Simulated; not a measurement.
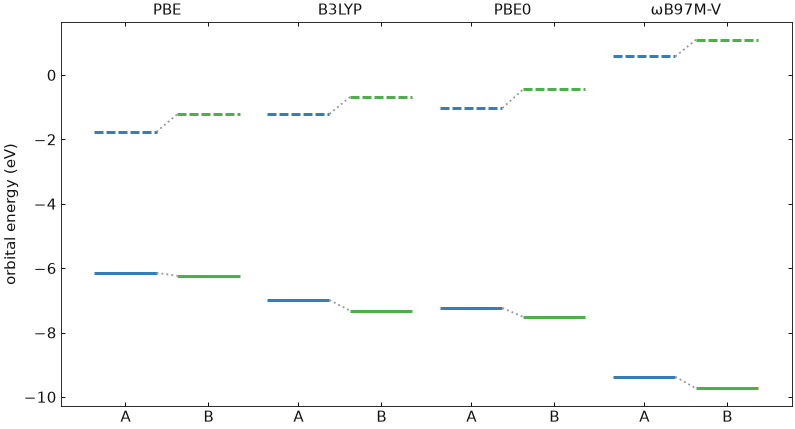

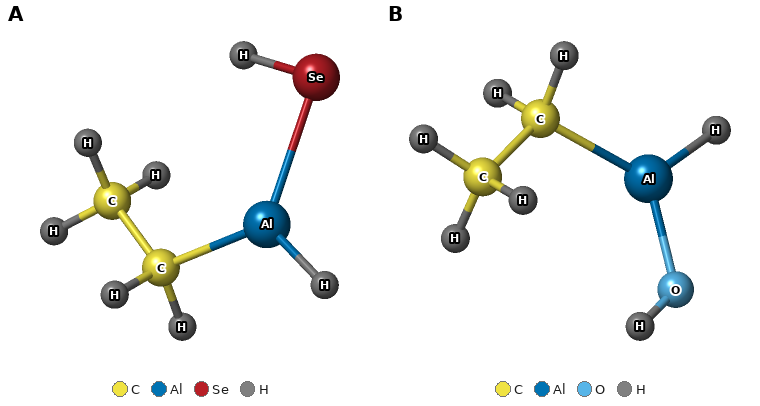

One change: A, C₂H₇AlSe (SMILES C[CH2][AlH][SeH]), becomes B, C₂H₇AlO (SMILES C[CH2][AlH][OH]). SeH on Al is replaced by OH. HOMO (solid) and LUMO (dashed) computed in def2-TZVPP at PBE0-D4/def2-TZVP geometries, both minima by their frequencies, gas phase. Empty levels above zero depend strongly on the basis.

### What does the change do to HOMO and LUMO?

PBE: the HOMO falls by 0.09 eV, the LUMO rises by 0.55 eV, and the separation goes from 4.38 to 5.02 eV. B3LYP: the HOMO falls by 0.33 eV, the LUMO rises by 0.53 eV, and the separation goes from 5.78 to 6.65 eV. PBE0: the HOMO falls by 0.28 eV, the LUMO rises by 0.58 eV, and the separation goes from 6.21 to 7.07 eV. ωB97M-V: the HOMO falls by 0.36 eV, the LUMO rises by 0.52 eV, and the separation goes from 9.95 to 10.84 eV.

### Do the functionals agree on the effect?

They agree on the direction for both levels; the HOMO shift lies between −0.36 and −0.09 eV and the LUMO shift between 0.52 and 0.58 eV, while the separations themselves differ by up to 5.8 eV between functionals.

Caveats: one conformer of each flexible molecule.
